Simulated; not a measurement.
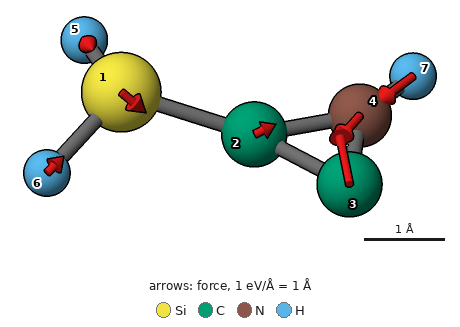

Starting geometry of C$_{2}$H$_{3}$NSi with the computed forces as red arrows. A ball-and-stick model, seen from a free direction.



The calculation used RKS PBE0-D4/def2-TZVP.

Input
```yaml
crystal:
  periodic: [false, false, false]
  atoms:
    - {symbol: Si, position_ang: [-0.543589, 1.187176, -0.595876]}
    - {symbol: C, position_ang: [0.097987, -0.339029, -0.025199]}
    - {symbol: C, position_ang: [1.041648, -1.149629, 0.829384]}
    - {symbol: N, position_ang: [0.532139, -1.627646, -0.297830]}
    - {symbol: H, position_ang: [-1.621351, 1.081541, -1.632662]}
    - {symbol: H, position_ang: [-0.805565, 2.158937, 0.511180]}
    - {symbol: H, position_ang: [0.494977, -2.436967, -0.929175]}
basis:
  gaussian: {orbitals: def2-TZVP}
hamiltonian: {xc: pbe0, dispersion: d4}
relax: {f_tol: 0.005, max_steps: 200}
```

Launched with:
```bash
dft run in.yaml --threads 2 --pin off --events-out ev --progress --plain --max-ram 4352MiB
```

> What follows when this structure is relaxed?

It isn't relaxed: the largest force vector, on C3, is 1.12 eV/Å. The final displacements follow the starting forces only in part (cosine between the two patterns 0.42). Si1 moves most after the best rigid fit: 0.12 Å. By element the largest moves are Si 0.12 Å, H 0.05 Å, C 0.02 Å, N 0.01 Å. Some distances before and after: Si1–C2 1.751 → 1.709 Å, C3–N4 1.326 → 1.302 Å, Si1–H6 1.496 → 1.473 Å, Si1–H5 1.499 → 1.477 Å. Among the angles between lasting bonds that change: C2–Si1–H5 115.3° → 119.1°, C2–Si1–H6 112.9° → 116.6°, H5–Si1–H6 115.6° → 118.2°. Over 9 accepted moves (10 points after the start) the energy falls by 1.06 kcal/mol. The largest force component goes from 0.97 to 0.0039 eV/Å. The line search rejected the trial step at point 3 of the run, counted from 0.

Time and hardware: the PBE0-D4/def2-TZVP run behind this (7 atoms in its input) needed 23 s (wall time) on 2 threads of Arm Neoverse V2. The host was shared, so the time is rough. The program was a development build.
